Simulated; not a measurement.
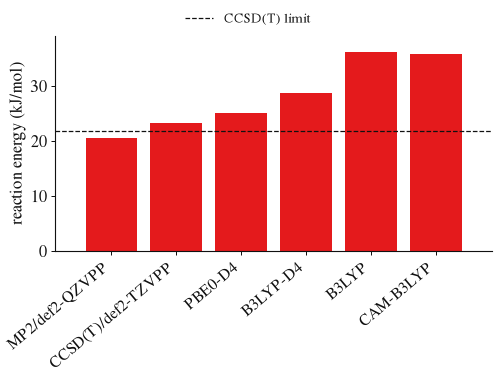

Electronic reaction energy of AsNH₄O (N[AsH]O) + CH₅N (CN) → CH₇AsN₂ (CN[AsH]N) + H₂O (O) (SMILES in brackets) at several levels (functionals in def2-TZVPP unless a basis is named), isolated molecules at PBE0-D4 triple-zeta geometries, minima by their frequencies, no zero-point or thermal terms. The line is frozen-core CCSD(T) at the basis limit (MP2 extrapolated from triple and quadruple zeta, plus CCSD(T) less MP2 in a smaller set). No dispersion term is added to B3LYP and CAM-B3LYP. The distance of MP2/def2-QZVPP and CCSD(T)/def2-TZVPP to the limit includes basis error.

What do zero-point energy and temperature add?

Answer. Zero-point change −7.1 kJ/mol; at 298.15 K and 1 bar the CCSD(T) limit plus thermal terms gives an enthalpy of reaction of 18.0 and a free energy of 19.8 kJ/mol (harmonic PBE0-D4 modes, ideal gas).

What range do the values span, the line included?

Answer. From 20.5 kJ/mol (MP2/def2-QZVPP) to 36.2 kJ/mol (B3LYP).

Note: no scalar relativity up to krypton; outer-core shells are correlated without core-valence functions, which makes the correlated values less sure; one conformer of each flexible molecule.
